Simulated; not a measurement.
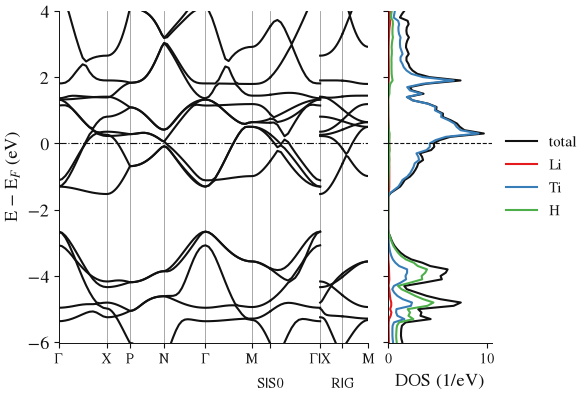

Band structure and density of states. Energies are counted from the Fermi level. The partial curves are projected on Löwdin-orthogonalised atomic shells.

System: LiTiH3, space group I4/mcm, 10 atoms in the cell.

Level of theory: DFT PBE, scalar-relativistic, plane waves, PAW, no spin polarisation, 12×12×12 k mesh.

Does this material conduct, going by its bands?

Answer. A metal: 2 bands cross the Fermi level along this path.

Which levels at M lie nearest to the Fermi level?

Answer. At M the nearest levels lie 0.99 eV below and 0.50 eV above the Fermi level.

The structure is an invented one, so it need not be a known or stable phase.

The PBE single point behind this (10 atoms in its input) needed 94 s (wall time) on one thread of Intel Xeon 6975P-C (Granite Rapids), with a peak memory of 0.95 GiB. The host was shared, so the time is rough. The program was a development build.
